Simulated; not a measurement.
C$_{3}$H$_{12}$BNO: several calculations on one system

## 1. Relaxation

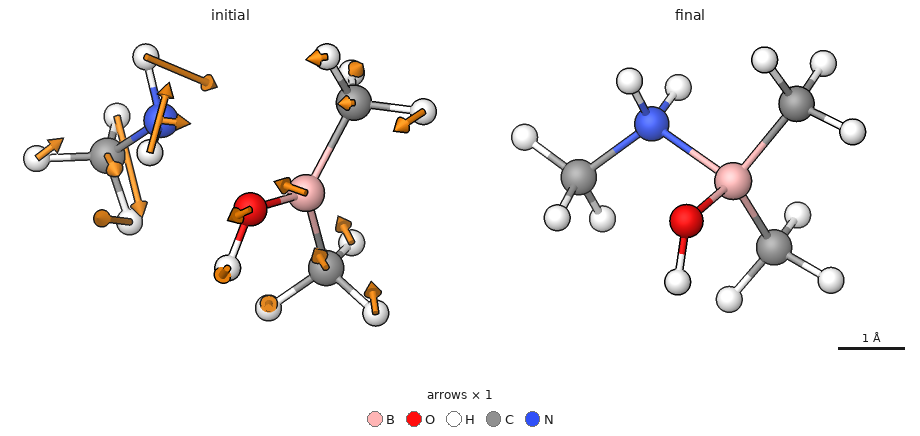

The structure of C₃H₁₂BNO before (left) and after (right) a relaxation, at one scale. The orange arrows give the displacements, at their true length.

Style: ball-and-stick. Shown at a tilt.

The run was meant to prepare an end point of a later path (reaction) calculation, from a guessed geometry; whether the relaxed structure still is that end point isn't judged here.

These are results of an electronic-structure code, RKS r2SCAN-D4/6-31G*, not measurements.

Input file:
```yaml
crystal:
  periodic: [false, false, false]
  atoms:
    - { symbol: B, position_ang: [-0.001012, -0.354473, -0.004039] }
    - { symbol: O, position_ang: [-0.178134, -0.404808, 1.3813] }
    - { symbol: H, position_ang: [-1.124715, -0.39165, 1.589685] }
    - { symbol: C, position_ang: [1.477378, -0.466671, -0.52626] }
    - { symbol: H, position_ang: [1.639221, -1.453758, -0.98884] }
    - { symbol: H, position_ang: [1.668196, 0.279519, -1.307312] }
    - { symbol: H, position_ang: [2.223592, -0.347559, 0.268507] }
    - { symbol: C, position_ang: [-1.265925, -0.355422, -0.958361] }
    - { symbol: H, position_ang: [-1.659029, -1.381965, -1.079514] }
    - { symbol: H, position_ang: [-2.097981, 0.251971, -0.564433] }
    - { symbol: H, position_ang: [-1.031861, 0.016154, -1.964701] }
    - { symbol: "N", position_ang: [0.293526, 2.342137, 0.416041] }
    - { symbol: H, position_ang: [1.20804, 2.727398, 0.651963] }
    - { symbol: C, position_ang: [-0.653059, 3.410413, 0.1038] }
    - { symbol: H, position_ang: [-1.595428, 2.964201, -0.241755] }
    - { symbol: H, position_ang: [-0.890123, 4.102197, 0.934228] }
    - { symbol: H, position_ang: [-0.255663, 4.009619, -0.724801] }
    - { symbol: H, position_ang: [-0.005023, 1.800096, 1.249093] }
basis:
  gaussian: { orbitals: "6-31G*" }
hamiltonian:
  xc: r2scan
  dispersion: d4
relax:
  f_tol: 0.03
  max_steps: 50
output:
  orbitals: {}
```

Run as
```bash
dft run input.yaml --threads 4 --pin off --max-ram 5120MiB --backend cpu --events-out ev --progress --plain --runs-dir out
```

Question: Summarise the run.

Answer: H17 moves most after the best rigid fit: 1.75 Å. By element the largest moves are H 1.75 Å, C 0.67 Å, B 0.64 Å, O 0.52 Å, N 0.48 Å. Near-neighbour distances that change, for instance: B1–N12 2.745 → 1.740 Å, B1–O2 1.398 → 1.447 Å, B1–C4 1.572 → 1.615 Å, B1–C8 1.585 → 1.618 Å. New bonds form, among them: B1–N12 (2.74 → 1.74 Å). Among the angles between lasting bonds that change: C4–B1–C8 123.4° → 115.9°, O2–B1–C4 116.5° → 112.0°, O2–B1–C8 119.7° → 115.8°. After 22 accepted moves (24 points after the start) the energy has fallen by 9.43 kcal/mol. The largest force component goes from 0.6 to 0.022 eV/Å. The line search rejected the trial steps at points 7, 9 of the run, counted from 0. Cost: 59 s on 4 threads of Arm Neoverse V2, with other jobs on the host, peak memory 0.21 GiB.

Limits of the set-up: the start holds two separate molecules, 2.2 Å apart at their closest, whose relative position is a soft coordinate.

## 2. Relaxation

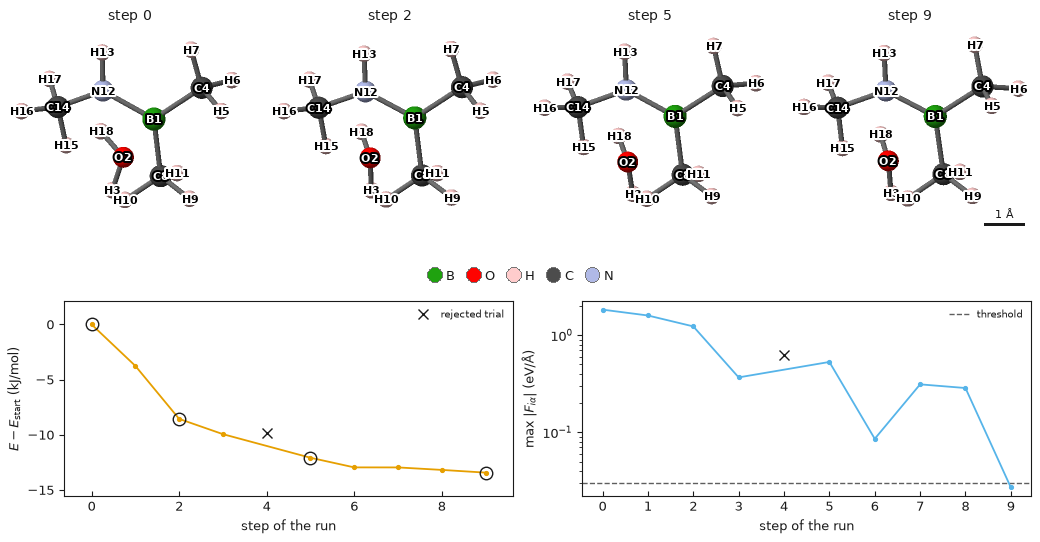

Frames of a relaxation of C3H12BNO, marked on the history of the run. The picture is a ball-and-stick view, seen at a tilt.

The run was meant to prepare an end point of a later path (reaction) calculation, from a guessed geometry; whether the relaxed structure still is that end point isn't judged here.

These are results of RKS r2SCAN-D4/6-31G*, not measurements.

Input file:
```yaml
crystal:
  periodic: [false, false, false]
  atoms:
    - { symbol: B, position_ang: [0.192356, 0.622369, -0.456018] }
    - { symbol: O, position_ang: [-0.325243, -0.222421, 1.965398] }
    - { symbol: H, position_ang: [-1.282613, -0.198852, 1.808103] }
    - { symbol: C, position_ang: [1.510715, -0.241883, -0.584941] }
    - { symbol: H, position_ang: [1.375308, -1.234333, -0.134545] }
    - { symbol: H, position_ang: [1.750833, -0.410734, -1.648476] }
    - { symbol: H, position_ang: [2.39841, 0.207775, -0.11675] }
    - { symbol: C, position_ang: [-1.203166, 0.105201, -0.990401] }
    - { symbol: H, position_ang: [-1.294174, -0.977579, -0.838771] }
    - { symbol: H, position_ang: [-2.094273, 0.581705, -0.56607] }
    - { symbol: H, position_ang: [-1.261995, 0.263747, -2.079386] }
    - { symbol: "N", position_ang: [0.323215, 2.021138, 0.031133] }
    - { symbol: H, position_ang: [1.261084, 2.350247, 0.232746] }
    - { symbol: C, position_ang: [-0.672422, 3.076339, -0.033371] }
    - { symbol: H, position_ang: [-1.587862, 2.68098, -0.483965] }
    - { symbol: H, position_ang: [-0.937516, 3.486209, 0.953864] }
    - { symbol: H, position_ang: [-0.333883, 3.915575, -0.659461] }
    - { symbol: H, position_ang: [-0.066772, 0.721917, 1.835511] }
basis:
  gaussian: { orbitals: "6-31G*" }
hamiltonian:
  xc: r2scan
  dispersion: d4
relax:
  f_tol: 0.03
  max_steps: 50
```

Command:
```bash
dft run input.yaml --threads 4 --pin off --max-ram 5120MiB --backend cpu --events-out ev --progress --plain --runs-dir out
```

Describe the path.

Over 8 accepted moves (9 points after the start) the energy falls by 13.4 kJ/mol. Largest force component: 1.8 eV/Å at the start, 0.027 eV/Å at the end. The line search rejected the trial step at point 4 of the run, counted from 0. The largest move after the best rigid fit is that of O2, 0.40 Å. By element the largest moves are O 0.40 Å, H 0.32 Å, B 0.14 Å, C 0.11 Å, N 0.08 Å. Some distances before and after: B1–N12 1.487 → 1.415 Å, O2–H18 0.988 → 0.973 Å, B1–C8 1.581 → 1.586 Å. From step 0 to 2: O2 moves most (0.37 Å), energy −8.55 kJ/mol. From step 2 to 5: O2 moves most (0.16 Å), energy −3.52 kJ/mol. From step 5 to 9: H atoms move most (0.18 Å), energy −1.35 kJ/mol.

Limits of the set-up: the start holds two separate molecules, 2.3 Å apart at their closest, whose relative position is a soft coordinate.

## 3. Path

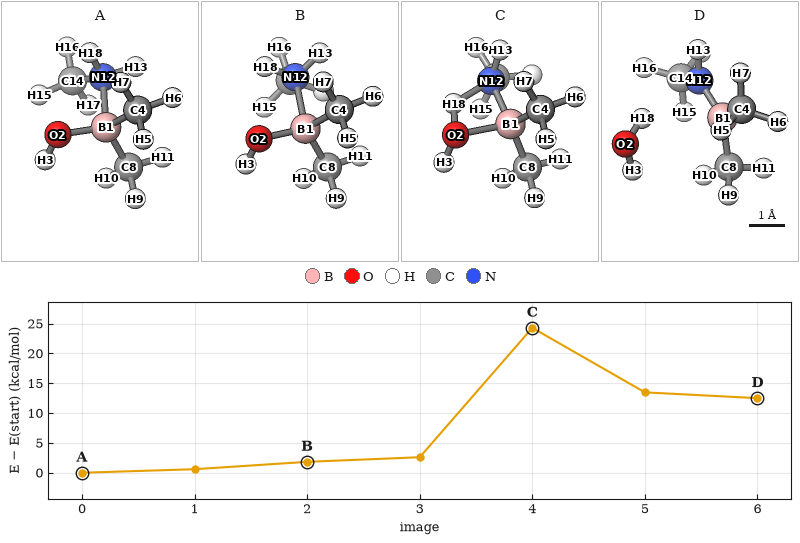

A search for the minimum-energy path of C₃H₁₂BNO by the nudged elastic band. Images are numbered from 0 (start) to 6 (end). Frames A to D are images 0, 2, 4, 6. The picture is a ball-and-stick view, seen from a free direction.

Method: RKS r2SCAN-D4/6-31G* in the program. Set-up: 5 movable images; climbing image; force threshold 0.05 eV/Å; iteration limit 60; starting path through a guess of the saddle point.

> What happens along the path, and what is the barrier?

Breaking: B1–O2 (1.45 → 1.69 at the top → 2.99 Å), N12–H18 (1.02 → 1.41 at the top → 2.22 Å). Forming: O2–H18 (2.63 → 1.15 at the top → 0.97 Å). The energy climbs by 24.3 kcal/mol to image 4 and then falls by 11.8 kcal/mol, so the end point sits at +12.5 kcal/mol. The band converged in 25 iterations. The largest component of the band force went from 110 to 0.024 eV/Å. The climbing image converged on the top of the path. Its vibrational analysis gives one imaginary mode (937i cm⁻¹), as a transition state must have.
